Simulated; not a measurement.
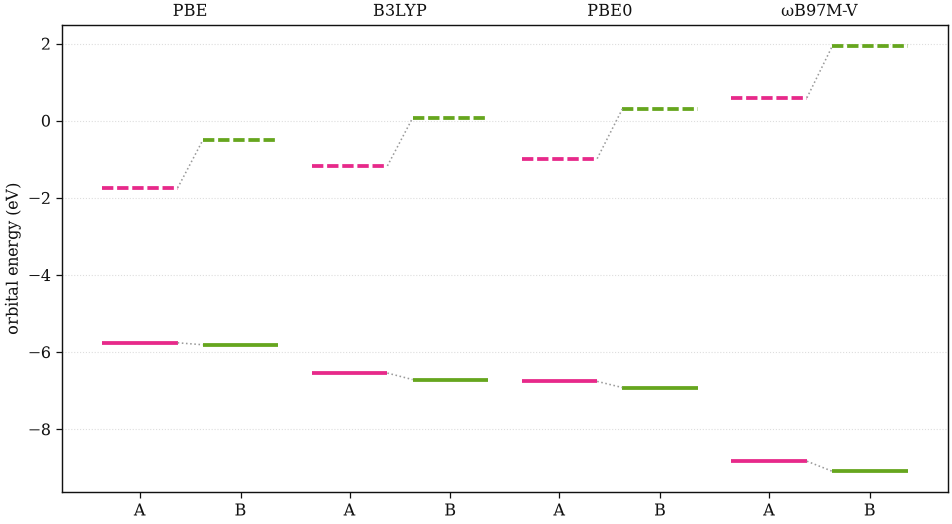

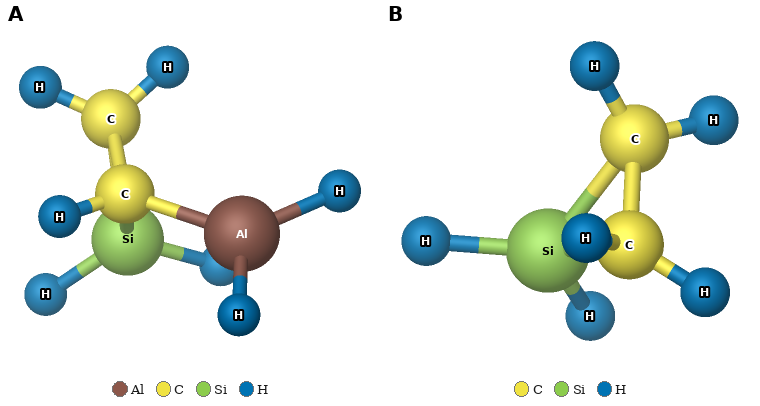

One change: A, C₂H₇AlSi (SMILES [AlH2][C@H]1C[SiH2]1), becomes B, C₂H₆Si (SMILES C1C[SiH2]1). AlH₂ on C is replaced by H. HOMO (solid) and LUMO (dashed) computed in def2-TZVPP at PBE0-D4/def2-TZVP geometries, both minima by their frequencies, gas phase. Empty levels above zero depend strongly on the basis.

What does the change do to HOMO and LUMO?

Answer. PBE: the HOMO falls by 0.05 eV, the LUMO rises by 1.24 eV, and the separation goes from 4.01 to 5.30 eV. B3LYP: the HOMO falls by 0.17 eV, the LUMO rises by 1.24 eV, and the separation goes from 5.37 to 6.78 eV. PBE0: the HOMO falls by 0.16 eV, the LUMO rises by 1.29 eV, and the separation goes from 5.77 to 7.22 eV. ωB97M-V: the HOMO falls by 0.26 eV, the LUMO rises by 1.33 eV, and the separation goes from 9.42 to 11.01 eV.

Do the functionals agree on the effect?

Answer. They agree on the direction for both levels; the HOMO shift lies between −0.26 and −0.05 eV and the LUMO shift between 1.24 and 1.33 eV, while the separations themselves differ by up to 5.7 eV between functionals.
